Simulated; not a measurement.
**Cs (Im-3m, 1 atom in the cell): from the cell to its phonons**

Aim: the vibrations of Cs (Im-3m, 1 atom in the cell), their spectra, and whether the structure is stable.

Method: DFT PBEsol, scalar-relativistic, plane waves, PAW; PAW set soft_1.

## 1. The starting structure

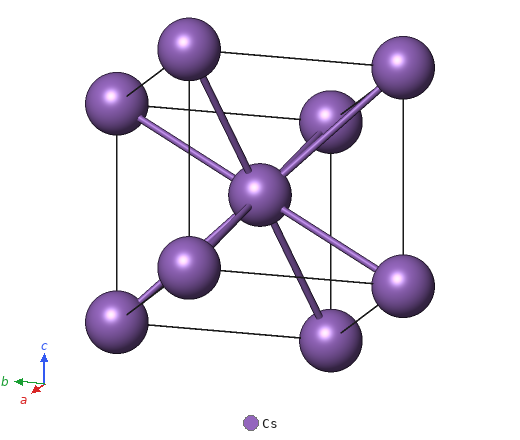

The starting structure, seen from a free direction (caesium purple). This picture shows the conventional cell, with its axes. Some periodic images of atoms are drawn too.

As a file:

```cif
data_structure
_symmetry_space_group_name_H-M 'P 1'
_symmetry_Int_Tables_number 1
_cell_length_a 5.2542
_cell_length_b 5.2542
_cell_length_c 5.2542
_cell_angle_alpha 109.471
_cell_angle_beta 109.471
_cell_angle_gamma 109.471
_cell_volume 111.66
loop_
_atom_site_label
_atom_site_type_symbol
_atom_site_fract_x
_atom_site_fract_y
_atom_site_fract_z
_atom_site_occupancy
Cs1 Cs 0.00000 0.00000 0.00000 1
```

## 2. Relaxation

The cell and atoms are relaxed, since residual forces and stress would shift the frequencies.

The input, input.yaml:

```yaml
crystal:
  lattice:
    - [-3.0335, 3.0335, 3.0335]
    - [3.0335, -3.0335, 3.0335]
    - [3.0335, 3.0335, -3.0335]
  atoms:
    - { symbol: Cs, position: [0.0, 0.0, 0.0] }
kpoints:
  mp_grid: { grid: [10, 10, 10] }
hamiltonian:
  xc: pbesol
  pseudopotentials: { kind: paw, paw: { folder: soft_1 }, xc_functional: pbe }
scf:
  occupations: { method: gaussian, width: 0.1 }
output:
  forces: true
  stress: true
  eigenvalues: true
  write_density: true
  write_potential: true
  elf: true
  volumetric_format: npy
relax:
  adjacent_minimum: "off"
  f_tol: 0.005
  max_steps: 80
  cell: { stress_tol: 0.05 }
```

Started as:

```bash
dft run input.yaml --threads 4 --pin off --max-ram 10240MiB --backend cpu --events-out ev --progress --plain --runs-dir out
```

Numbers of over 12 decimals in the logs are rounded to 6 here.

The program printed:

```text
Engine: dft, x86_64-unknown-linux-gnu
Pseudopotentials: kind: paw
Pseudopotential: Cs, paw, valence charge 9, recommended cutoff 420 eV (normal), soft_1/Cs.paw
Functional definition: PBEsol
  exchange = pbesol_x
  correlation = pbesol_c
Crystal: 1 atoms, lattice volume = 111.659 Å³
Basis set: ecut = 420 eV, 2171 PW (Γ), exchange–correlation on 72×72×72 points (8 copies of the dense FFT grid, shifted against one another)
Bands: 9, of which v1, the nominal top of the filled ones, is band 5 counted from 1 (4 counted from 0)
Symmetry: 48 space group operations
Space group: Im-3m (ITA 229), of the structure as read, at distance tolerance 4.8e-5 Å
k-points: 47 of 1000
Non-local potential: Cs, projectors of the file, l = 0: 3, l = 1: 2, l = 2: 2, l = 3: 2
PAW form: soft (Blöchl's): semilocal exchange-correlation on the pseudo side does not see the compensation charge
PAW frozen core: Cs, regenerated for the run's functional, and the local potential with it (the file was generated under x = pbe(κ = 0.804, μ = 0.219515), c = pbe(β = 0.066725))
PAW one-centre angular grid: Cs, 194 points (default); XC on 64 Gauss nodes
Initial density: superposition of atomic densities (chi_scale 0.1, normalization cell)
Initial wavefunctions: pseudopotential atomic-orbital guess
Functional: x = pbesol(κ = 0.804, μ = 0.123457), c = pbesol(β = 0.046)
SCF iter   1: F=—  HF=-5585.938299 eV  |F-HF|=—  |Δ(HF+E_count)|=         —  Δρ=6.46e-3  dr2=3.21e-2  ethr=3.10e-3  ⟨swp⟩=5.9  Hψ=3356  notcnv=0
preconditioner: auto → Kerker (q_TF=auto, 1.793 Å⁻¹)  [metal: Δε(μ)=0.043 eV  Ē_g=2.756 eV  σ=0.100 eV  W_gap=0.24  n_scr=12 (ndim 8)  ℏωp=3.5 eV  f_vac=0.001  D(μ)=1.87/eV (n_scr^D=12)]
SCF iter   2: F=—  HF=-5585.930206 eV  |F-HF|=—  |Δ(HF+E_count)|=   8.09e-3  Δρ=3.57e-3  dr2=1.41e-2  ethr=3.57e-4  ⟨swp⟩=1.1  Hψ=811  notcnv=0
SCF iter   3: F=—  HF=-5585.925321 eV  |F-HF|=—  |Δ(HF+E_count)|=   4.88e-3  Δρ=7.34e-4  dr2=9.22e-4  ethr=1.57e-4  ⟨swp⟩=2.6  Hψ=707  notcnv=0  defer=3
SCF iter   4: F=—  HF=-5585.925468 eV  |F-HF|=—  |Δ(HF+E_count)|=   1.47e-4  Δρ=1.68e-4  dr2=3.30e-5  ethr=1.02e-5  ⟨swp⟩=2.0  Hψ=625  notcnv=0  defer=3
SCF iter   5: F=—  HF=-5585.925469 eV  |F-HF|=—  |Δ(HF+E_count)|=   6.44e-7  Δρ=3.72e-5  dr2=2.57e-6  ethr=3.67e-7  ⟨swp⟩=2.6  Hψ=645  notcnv=0  defer=3
SCF iter   6: F=—  HF=-5585.925470 eV  |F-HF|=—  |Δ(HF+E_count)|=   1.16e-6  Δρ=1.00e-5  dr2=2.24e-7  ethr=2.85e-8  ⟨swp⟩=2.6  Hψ=627  notcnv=0  defer=3
SCF iter   7: F=-5585.925470 eV  HF=-5585.925470 eV  |F-HF|=6.88e-9  |Δ(HF+E_count)|=   2.99e-7  Δρ=1.46e-6  dr2=3.80e-9  ethr=1.11e-9  ⟨swp⟩=10.6  Hψ=3059  notcnv=0
SCF 1 converged in 7 iterations: F = -5585.925470 eV  dr2 = 3.80e-9
  greatest PAW one-centre occupation: 0.931 electrons in one spin orbital (limit 2), on the Cs atom at site 0 (counted from 0), in its partial waves of l = 0
relax step   1: F+E_penalty+E_count = -5585.92547014 eV  Δ(F+E_penalty+E_count) = +0.000e0 eV  max|allowed force component| = 0.000e0 eV/Å  Δτ_max = 0.0000 Å  P = -0.053 GPa  Ω = 111.659 Å³  (7 SCF iters, dr2 threshold 1.00e-7 eV, accepted)
Crystal: 1 atoms, lattice volume = 111.453 Å³
Initial density: handed on by an earlier stage of this run
Initial wavefunctions: those handed on with the density
iter 1 solved again at ethr=8.83e-9 eV; its pass at ethr=3.10e-3 eV (dr2=7.95e-7 eV) is discarded
SCF iter   1: F=—  HF=-5585.925537 eV  |F-HF|=—  |Δ(HF+E_count)|=         —  Δρ=5.83e-6  dr2=8.83e-8  ethr=8.83e-9  ⟨swp⟩=3.5  Hψ=4023  notcnv=0
preconditioner: auto → Kerker (q_TF=auto, 1.794 Å⁻¹)  [metal: Δε(μ)=0.047 eV  Ē_g=2.741 eV  σ=0.100 eV  W_gap=0.26  n_scr=12 (ndim 8)  ℏωp=3.5 eV  f_vac=0.001  D(μ)=1.87/eV (n_scr^D=12)]
SCF iter   2: F=—  HF=-5585.925536 eV  |F-HF|=—  |Δ(HF+E_count)|=   1.97e-7  Δρ=3.65e-6  dr2=3.96e-8  ethr=9.81e-10  ⟨swp⟩=1.6  Hψ=475  notcnv=0
SCF iter   3: F=-5585.925536 eV  HF=-5585.925536 eV  |F-HF|=7.82e-11  |Δ(HF+E_count)|=   2.45e-8  Δρ=9.34e-7  dr2=2.19e-9  ethr=7.89e-11  ⟨swp⟩=5.6  Hψ=2216  notcnv=0
SCF 2 converged in 3 iterations: F = -5585.925536 eV  dr2 = 2.19e-9
relax step   2: F+E_penalty+E_count = -5585.92553645 eV  Δ(F+E_penalty+E_count) = -6.631e-5 eV  max|allowed force component| = 0.000e0 eV/Å  Δτ_max = 0.0000 Å  P = -0.050 GPa  Ω = 111.453 Å³  energy of the carried Pulay correction = +1.525e-7 eV  (3 SCF iters, dr2 threshold 7.10e-9 eV, accepted)
Crystal: 1 atoms, lattice volume = 108.535 Å³
Basis set: ecut = 420 eV, 2123 PW (Γ), exchange–correlation on 72×72×72 points (8 copies of the dense FFT grid, shifted against one another)
iter 1 solved again at ethr=1.09e-7 eV; its pass at ethr=3.10e-3 eV (dr2=9.85e-6 eV) is discarded
SCF iter   1: F=—  HF=-5585.926002 eV  |F-HF|=—  |Δ(HF+E_count)|=         —  Δρ=7.77e-5  dr2=1.65e-5  ethr=1.09e-7  ⟨swp⟩=2.3  Hψ=4224  notcnv=0
preconditioner: auto → Kerker (q_TF=auto, 1.802 Å⁻¹)  [metal: Δε(μ)=0.031 eV  Ē_g=2.768 eV  σ=0.100 eV  W_gap=0.17  n_scr=12 (ndim 8)  ℏωp=3.6 eV  f_vac=0.001  D(μ)=1.88/eV (n_scr^D=12)]
SCF iter   2: F=—  HF=-5585.925991 eV  |F-HF|=—  |Δ(HF+E_count)|=   1.06e-5  Δρ=4.97e-5  dr2=7.87e-6  ethr=1.09e-7  ⟨swp⟩=1.0  Hψ=423  notcnv=0
SCF iter   3: F=—  HF=-5585.925986 eV  |F-HF|=—  |Δ(HF+E_count)|=   5.56e-6  Δρ=1.57e-5  dr2=3.39e-7  ethr=8.75e-8  ⟨swp⟩=2.6  Hψ=621  notcnv=0
SCF iter   4: F=—  HF=-5585.925986 eV  |F-HF|=—  |Δ(HF+E_count)|=   4.31e-8  Δρ=5.46e-6  dr2=3.43e-8  ethr=3.77e-9  ⟨swp⟩=2.3  Hψ=611  notcnv=0
SCF iter   5: F=—  HF=-5585.925986 eV  |F-HF|=—  |Δ(HF+E_count)|=   1.12e-8  Δρ=1.13e-6  dr2=2.11e-9  ethr=3.81e-10  ⟨swp⟩=2.3  Hψ=596  notcnv=0
SCF iter   6: F=—  HF=-5585.925986 eV  |F-HF|=—  |Δ(HF+E_count)|=   2.23e-9  Δρ=2.05e-7  dr2=8.18e-11  ethr=2.34e-11  ⟨swp⟩=2.6  Hψ=642  notcnv=0
SCF iter   7: F=-5585.925986 eV  HF=-5585.925986 eV  |F-HF|=6.37e-12  |Δ(HF+E_count)|=  1.33e-10  Δρ=4.23e-8  dr2=3.13e-12  ethr=1.00e-12  ⟨swp⟩=5.5  Hψ=1452  notcnv=0
SCF 3 converged in 7 iterations: F = -5585.925986 eV  dr2 = 3.13e-12
relax step   3: F+E_penalty+E_count = -5585.92598581 eV  Δ(F+E_penalty+E_count) = -4.494e-4 eV  max|allowed force component| = 0.000e0 eV/Å  Δτ_max = 0.0000 Å  P = +0.002 GPa  Ω = 108.535 Å³  energy of the carried Pulay correction = +2.349e-6 eV  (7 SCF iters, accepted)
Initial wavefunctions: pseudopotential atomic-orbital guess (no wavefunctions were taken with the density)
iter 1 solved again at ethr=3.11e-8 eV; its pass at ethr=3.10e-3 eV (dr2=2.80e-6 eV) is discarded
SCF iter   1: F=—  HF=-5585.925983 eV  |F-HF|=—  |Δ(HF+E_count)|=         —  Δρ=2.27e-6  dr2=5.64e-10  ethr=3.11e-8  ⟨swp⟩=4.0  Hψ=5047  notcnv=0
preconditioner: auto → Kerker (q_TF=auto, 1.802 Å⁻¹)  [metal: Δε(μ)=0.031 eV  Ē_g=2.767 eV  σ=0.100 eV  W_gap=0.17  n_scr=12 (ndim 8)  ℏωp=3.6 eV  f_vac=0.001  D(μ)=1.88/eV (n_scr^D=12)]
SCF iter   2: F=—  HF=-5585.925983 eV  |F-HF|=—  |Δ(HF+E_count)|=   5.09e-7  Δρ=1.16e-6  dr2=1.46e-10  ethr=6.27e-12  ⟨swp⟩=2.8  Hψ=721  notcnv=0
SCF iter   3: F=-5585.925983 eV  HF=-5585.925983 eV  |F-HF|=1.82e-12  |Δ(HF+E_count)|=  3.60e-10  Δρ=3.75e-8  dr2=6.68e-13  ethr=1.00e-12  ⟨swp⟩=4.8  Hψ=2280  notcnv=0
SCF 4 converged in 3 iterations: F = -5585.925983 eV  dr2 = 6.68e-13
relax step   4: F+E_penalty+E_count = -5585.92598294 eV  Δ(F+E_penalty+E_count) = +2.865e-6 eV  max|allowed force component| = 0.000e0 eV/Å  Δτ_max = 0.0000 Å  P = +0.002 GPa  Ω = 108.535 Å³  stress off target by 1.78e-3 GPa  SCF on the basis re-selected at this cell (its energy is not comparable with the rows above)  (3 SCF iters)
basis re-selected at this cell: Δ(F+E_penalty+E_count) = +2.865e-6 eV, ΔP = +0.000 GPa vs the last step (what re-selecting the basis moved, of the pressure what is left beyond the Pulay correction that the steps carried, after the strain that the cell walked since its last selection, with what the two solves' SCF thresholds leave and, on support functions, any second-order correction that the steps lacked; it is no measure of the basis error at this ecutwfc). This SCF's stress stands 1.78e-3 GPa from its target on what of the cell is left free (relax.cell.stress_tol is 5.00e-2 GPa) and its largest allowed force component is 0.00e0 eV/Å (relax.f_tol is 5.00e-3 eV/Å): [rest of the remark cut]
SCF converged after 3 iterations
Free energy (F): -5585.925983 eV
Harris-Foulkes:  -5585.925983 eV  (|F-HF|=1.82e-12)
Internal energy: -5585.916574 eV  (E = F + TS)
E sigma→0 (E₀):  -5585.921279 eV
Entropy (-TS):   -0.009409 eV (-9.409 meV/atom)
Fermi energy:    2.415767 eV
--- Per-component energies (eV) ---
  E_band       = -90.068970
  E_kinetic    = 142.718938
  E_local      = -378.453640  (includes V_loc(G=0)·N_el)
  E_nonlocal   = 23.850076
  E_hartree    = 132.815596
  E_xc         = -176.659685
  E_vxc        = -135.569189  (∫ρ·V_xc dr)
  E_paw        = -4977.189130  (= ΣΔE_a)
  E_vpaw       = -8.246339  (= ΣTr[D̂ρ^β])
  E_aug_tail   = -0.000004  (compensation charges beyond the density's cutoff)
  E_ewald      = -353.142891
  E_core_change = 0.144164  (= ΣΔE_core)
  E_smearing   = -0.009409  (= −TS)
  E_closure    = 0.000000  (closes the sum)
  Σ components = -5585.925983   (vs F -5585.925983, Δ=0.00e0)
--- Forces (eV/Å), atoms counted from 1 ---
  atom   1  Cs     0.00000000    -0.00000000     0.00000000
  max |Σ_I F_I| component: 2.50e-30 eV/Å
--- Stress (GPa, compression-positive) ---
        0.001779      -0.000000      -0.000000
        0.000000       0.001779      -0.000000
        0.000000       0.000000       0.001779
  P = ⅓ Tr σ = 0.0018 GPa (0.018 kbar)
--- Band table (eV; the first three rows and the last of 47) ---
  k-point 0: bands = ["-21.4079", "-8.1108", "-8.1108", "-8.1108", "0.6679", "4.9448", "4.9448", "4.9448", "5.8615"]
  k-point 1: bands = ["-21.4071", "-8.1276", "-8.1161", "-8.1108", "0.7852", "4.8174", "4.8293", "5.0617", "5.6741"]
  k-point 2: bands = ["-21.4048", "-8.1708", "-8.1301", "-8.1109", "1.1189", "4.4097", "4.5475", "5.4071", "5.6352"]
  k-point 46: bands = ["-21.3922", "-8.2300", "-8.2300", "-8.2300", "3.0208", "3.0208", "5.5411", "5.5411", "5.5411"]
--- Relaxed structure (3 steps of the walk, 3 accepted, 1 SCFs on fresh bases) ---
  F+E_penalty+E_count = -5585.92598294 eV   max|allowed force component| = 0.000e0 eV/Å   (the final SCF, on the basis selected at the relaxed cell)
  cell:  # Å, volume = 108.5348 Å³
    - [-3.004943, 3.004943, 3.004943]
    - [3.004943, -3.004943, 3.004943]
    - [3.004943, 3.004943, -3.004943]
  atoms:
    - { symbol: Cs, position: [0.0, 0.0, 0.0] }
```

Wall time 3.5 s (4 threads of Intel Xeon Platinum 8488C (Sapphire Rapids), shared host); peak memory 0.55 GiB.

Step by step:

| step | energy less that of the first step (eV) | largest force component (eV/Å) | pressure (GPa) | volume (Å³) |
| --- | --- | --- | --- | --- |
| 1 | 0.0000 | 0.0000 | -0.05 | 111.66 |
| 2 | -0.0001 | 0.0000 | -0.05 | 111.45 |
| 3 | -0.0005 | 0.0000 | 0.00 | 108.53 |
| 4* | -0.0005 | 0.0000 | 0.00 | 108.53 |

Relaxation steps marked * repeat the geometry before them on a plane-wave basis chosen anew for their cell, so energy and pressure can jump there.

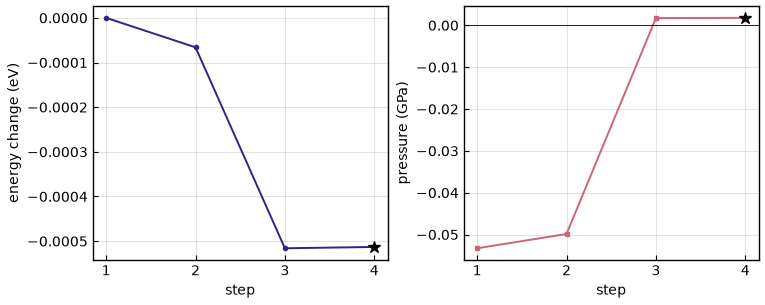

Energy and pressure along the relaxation. Stars mark steps on a basis chosen anew.

| conventional cell, symmetrised | before | after | change |
| --- | --- | --- | --- |
| a (Å) | 6.067 | 6.010 | -0.9 % |
| b (Å) | 6.067 | 6.010 | -0.9 % |
| c (Å) | 6.067 | 6.010 | -0.9 % |
| volume (Å³/atom) | 111.66 | 108.53 | -2.8 % |

The relaxed structure:

```cif
data_structure
_symmetry_space_group_name_H-M 'P 1'
_symmetry_Int_Tables_number 1
_cell_length_a 5.2047
_cell_length_b 5.2047
_cell_length_c 5.2047
_cell_angle_alpha 109.471
_cell_angle_beta 109.471
_cell_angle_gamma 109.471
_cell_volume 108.53
loop_
_atom_site_label
_atom_site_type_symbol
_atom_site_fract_x
_atom_site_fract_y
_atom_site_fract_z
_atom_site_occupancy
Cs1 Cs 0.00000 0.00000 0.00000 1
```

This step gave:

* pressure: 0.001779 GPa
* volume per atom: 108.5 Å³
* gap on the k-mesh: 0 eV

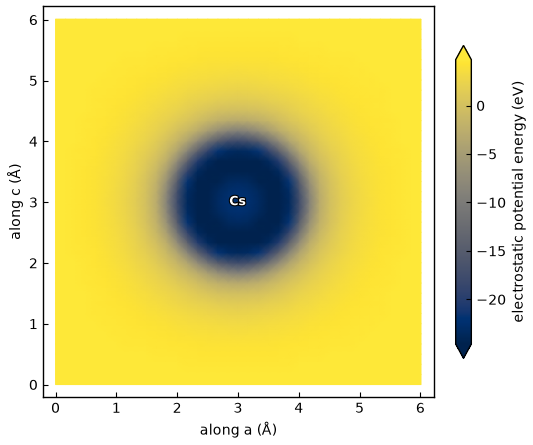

Electrostatic potential energy in the ac plane of the conventional cell at fractional y = 0.000, with atoms of Cs within 0.2 Å of it. With pseudopotentials it is smooth inside the atoms' cores, unlike the true potential. The map starts off the cell's origin, so that atoms lie inside it.

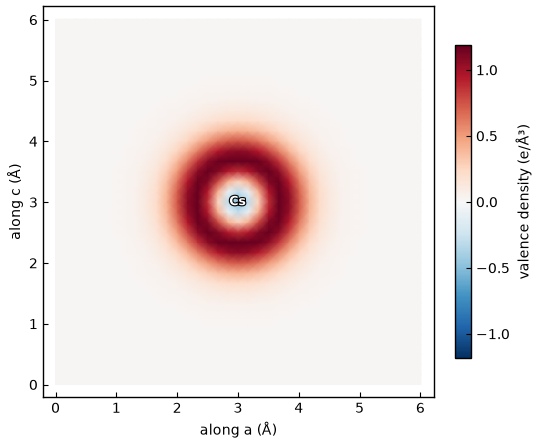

Valence density in the ac plane of the conventional cell at fractional y = 0.000, with atoms of Cs within 0.2 Å of it. It is the smooth field of the valence electrons, not physical close to the nuclei. The map starts off the cell's origin, so that atoms lie inside it.

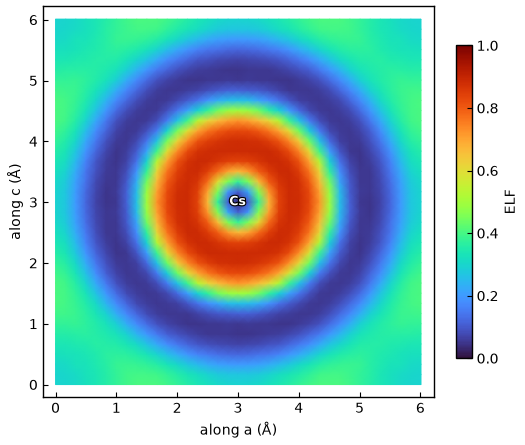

ELF in the ac plane of the conventional cell at fractional y = 0.000, with atoms of Cs within 0.2 Å of it. It is the smooth field of the valence electrons, not physical close to the nuclei. The map starts off the cell's origin, so that atoms lie inside it.

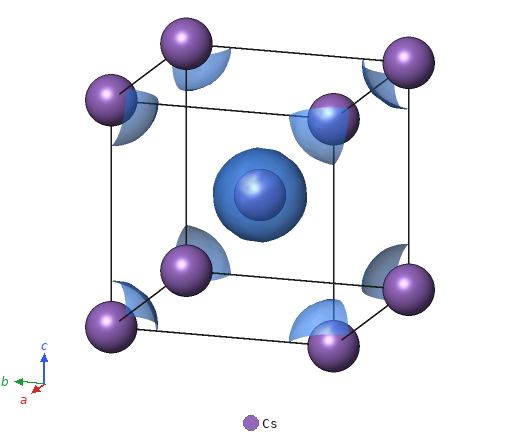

Surface of ELF = 0.81.

In this step the volume went from 111.66 to 108.53 Å³/atom.

## 3. Relaxing to small forces for the phonons

Phonons need a cell at rest on their own settings, so the relaxation is repeated with tight tolerances on forces and stress on the k mesh and occupations of the first response run.

The input, input.yaml:

```yaml
crystal:
  lattice:
    - [-3.0049432549, 3.0049432549, 3.0049432549]
    - [3.0049432549, -3.0049432549, 3.0049432549]
    - [3.0049432549, 3.0049432549, -3.0049432549]
  atoms:
    - { symbol: Cs, position: [0.0, 0.0, 0.0] }
kpoints:
  mp_grid: { grid: [12, 12, 12] }
hamiltonian:
  xc: pbesol
  pseudopotentials: { kind: paw, paw: { folder: soft_1 }, xc_functional: pbe }
scf:
  occupations: { method: methfessel_paxton, width: 0.2 }
output:
  forces: true
  stress: true
  eigenvalues: true
relax:
  adjacent_minimum: "off"
  f_tol: 0.001
  max_steps: 60
  cell: { stress_tol: 0.01 }
```

The program printed:

```text
[...]
Crystal: 1 atoms, lattice volume = 108.535 Å³
Basis set: ecut = 420 eV, 2123 PW (Γ), exchange–correlation on 72×72×72 points (8 copies of the dense FFT grid, shifted against one another)
Bands: 9, of which v1, the nominal top of the filled ones, is band 5 counted from 1 (4 counted from 0)
Symmetry: 48 space group operations
[...]
k-points: 72 of 1728
[...]
P = ⅓ Tr σ = 0.0013 GPa (0.013 kbar)
--- Band table (eV; the first three rows and the last of 72) ---
[...]
--- Relaxed structure (1 steps of the walk, 1 accepted, 1 SCFs on fresh bases) ---
[...]
cell:  # Å, volume = 108.5348 Å³
    - [-3.0049432549, 3.0049432549, 3.0049432549]
    - [3.0049432549, -3.0049432549, 3.0049432549]
    - [3.0049432549, 3.0049432549, -3.0049432549]
  atoms:
    - { symbol: Cs, position: [0.0, 0.0, 0.0] }
[key lines of the parts left out:]
SCF converged after 6 iterations
Free energy (F): -5585.924636 eV
Fermi energy:    2.411707 eV
```

Wall time 2.1 s (4 threads); peak memory 0.55 GiB.

Little changed from the start: no atom moved by 0.005 Å and no cell edge by 0.1 %.

This step gave:

```yaml
pressure: 0.001311 GPa
```

The forces vanish by symmetry and the pressure is 0.001 GPa, within the tolerances set. The cell now holds 108.53 Å³/atom.

(Continued in part 2 of 2.)

[Logs are printed without paths, hosts, clocks, repeated set-up lines and the standing remarks that a program may print on its own settings, such as how far it seeks lower states.]

[Hosts, paths, dates, database ids (printed as entryN), source tags and the programs' standing remarks are cut or masked in the printed files.]
